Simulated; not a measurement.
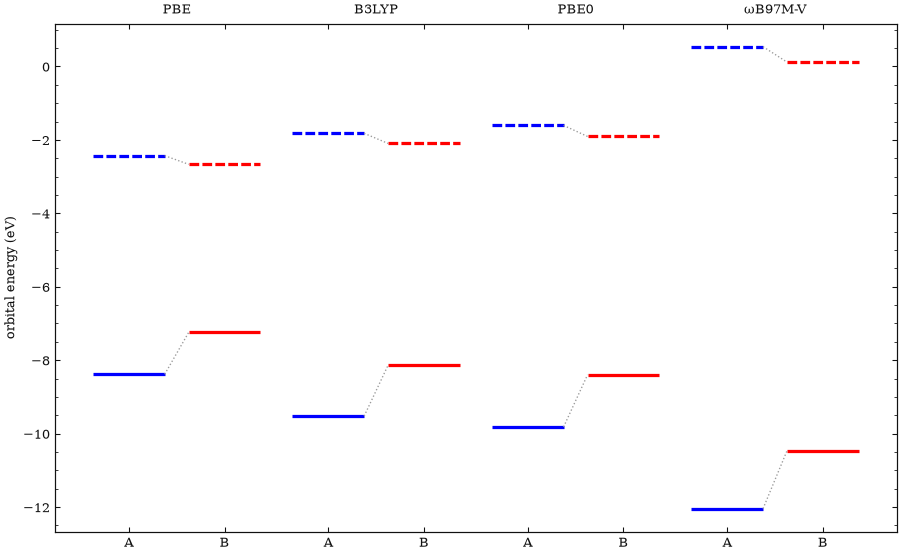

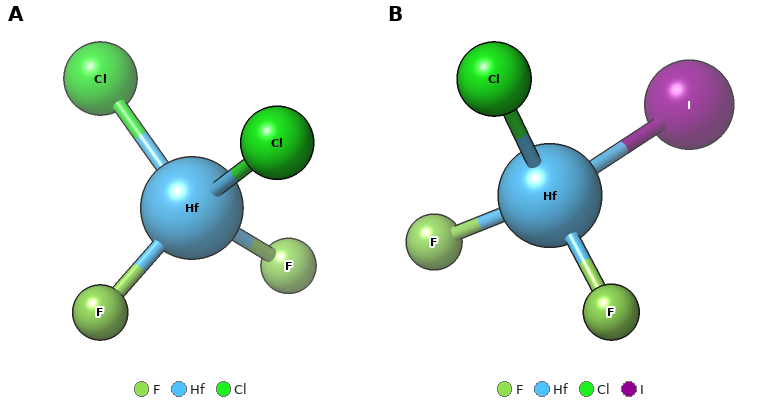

One change: A, HfCl₂F₂ (SMILES [F][Hf]([F])([Cl])[Cl]), becomes B, HfIClF₂ (SMILES [F][Hf]([F])([Cl])[I]). Cl on Hf is replaced by I. HOMO (solid) and LUMO (dashed) computed in def2-TZVPP at PBE0-D4/def2-TZVP geometries, both minima by their frequencies, gas phase. Empty levels above zero depend strongly on the basis.

Question: What does the change do to HOMO and LUMO?

Answer: PBE: the HOMO rises by 1.14 eV, the LUMO falls by 0.24 eV, and the separation goes from 5.95 to 4.58 eV. B3LYP: the HOMO rises by 1.39 eV, the LUMO falls by 0.28 eV, and the separation goes from 7.70 to 6.04 eV. PBE0: the HOMO rises by 1.42 eV, the LUMO falls by 0.30 eV, and the separation goes from 8.21 to 6.49 eV. ωB97M-V: the HOMO rises by 1.58 eV, the LUMO falls by 0.42 eV, and the separation goes from 12.58 to 10.59 eV.

Question: Do the functionals agree on the effect?

Answer: They agree on the direction for both levels; the HOMO shift lies between 1.14 and 1.58 eV and the LUMO shift between −0.42 and −0.24 eV, while the separations themselves differ by up to 6.6 eV between functionals.

Caveats: core potentials past krypton; spin-orbit coupling is left out, and with I and Hf it can shift these values.
